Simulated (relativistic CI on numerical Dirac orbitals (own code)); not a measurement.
# Relativistic CI calculation, with input and output: Zr³⁺

Zr³⁺. Computed at this level: Dirac-Coulomb-Breit CI, KLI orbitals optimised for each configuration, model QED (radiative potential, 1s self-energy scaled to tabulated hydrogen-like ionisation energies), valence Slater integrals scaled by 0.9, multiplet model of core-to-valence dipole absorption (relativistic CI on numerical Dirac orbitals, in-house).

Input:
```
atom Zr  Z=40  charge=3  electrons=37
nucleus A=90  rms_radius_fm=4.2694
hamiltonian dirac-coulomb  breit=on  qed=on  c_scale=1
orbitals kli  potential=per-configuration
slater_scale 0.9
correlation none
mixing on
configurations
  [Kr] 4d
  [Ne] 3s2 3p5 3d10 4s2 4p6 4d2
end
absorption M2,3 T=300 lorentz=3.0 gauss=0.4
crystal_field free
```

Hardware: 1 CPU thread, shared host.

The program writes its results to a structured record and prints no log; tables and figures of this report are taken from that record.

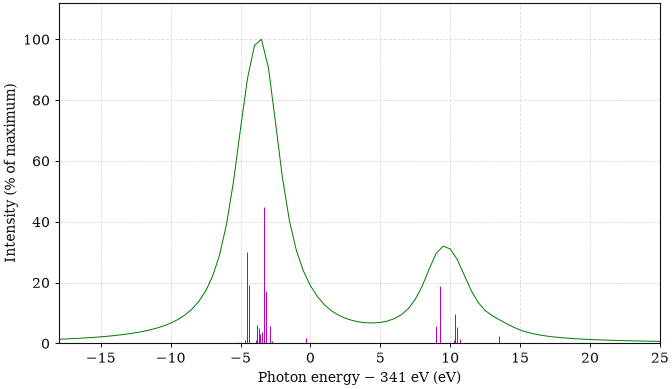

M₂,₃ X-ray absorption of Zr³⁺, [Kr] 4d, in no crystal field (free ion). Sticks are the strongest transitions, on a scale of their own. Multiplet model: relativistic Dirac–Coulomb–Breit theory, one configuration a step, Slater integrals scaled by 0.9, 300 K, Voigt broadening (Lorentzian 3 eV, Gaussian 0.4 eV full widths), computed with a radial Dirac CI code. The main maxima lie at 337.3 eV (100) and 350.6 eV (32), heights in % of the largest; the centroid is at 340.6 eV. The lower edge holds 0.76 of the intensity (branching ratio, edges parted at 345 eV), and the core spin-orbit splitting of the orbitals is 13.9 eV. The ground state has S = 0.50.

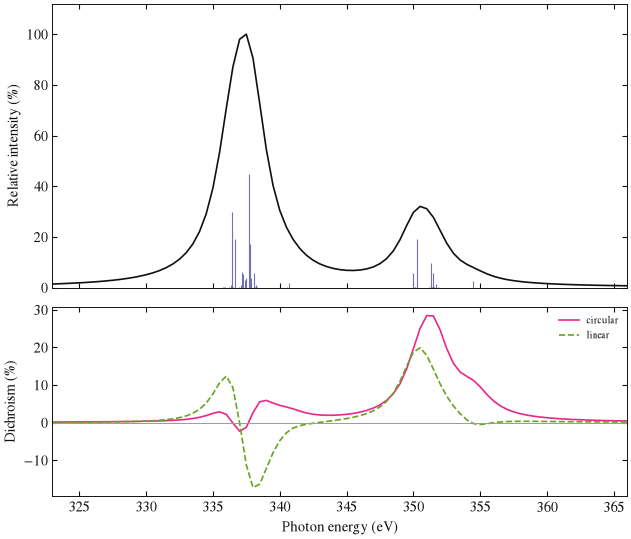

Dichroism is for the ground state at zero temperature, magnetised by an exchange field of 10 meV on Sz (linear: z less the mean of x and y). The ground state has S = 0.50. The circular dichroism (Δm = −1 less Δm = +1) is largest at 351.0 eV, 28 % of the isotropic maximum; its integrals over the lower and upper edge are 0.012 and 0.078 of the sum over the three polarisations. The magnetised ground state has ⟨Lz⟩ = 1.82 and ⟨Sz⟩ = −0.32.

Results in brief:

```
quantity      value
 outcome  converged
```

Notes:

To bear in mind: free-ion energies, so absolute edge positions are off by a few eV from solids.
